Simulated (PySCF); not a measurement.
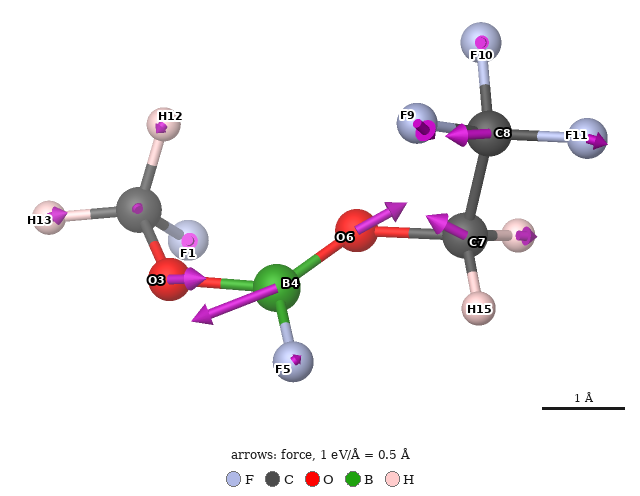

Starting geometry of C3H4BF5O2 with the computed forces as purple arrows. The picture is a ball-and-stick view, seen at a tilt.

The start comes from GFN2-xTB. Its atoms were then displaced at random by about 0.01 Å.

These are results of PBE0-D3(BJ)/def2-SVP geometry optimisation, gas phase (PySCF 2.14.0, density-fitted response routines), not measurements. 

**What follows when this structure is relaxed?**

It isn't relaxed: the largest force vector, on the B atom, is 2.26 eV/Å. The final displacements have little in common with the starting forces (cosine between the two patterns 0.11). An H atom moves most after the best rigid fit: 0.39 Å. Largest moves by element: H 0.39 Å, F 0.34 Å, C 0.08 Å, B 0.04 Å, O 0.03 Å. Among the contacts that change: B–O 1.391 → 1.354 Å, B–O 1.326 → 1.356 Å, C–F 1.364 → 1.336 Å, C–C 1.536 → 1.514 Å. Among the angles between lasting bonds that change: O–B–F 114.9° → 118.2°, O–C–H 107.0° → 109.5°, H–C–H 111.2° → 109.1°. Over 14 geometry steps the energy falls by 13.4 kJ/mol. Cost: 2.9 min on 2 threads of Intel(R) Xeon(R) Platinum 8259CL CPU @ 2.50GHz, with other jobs on the host.
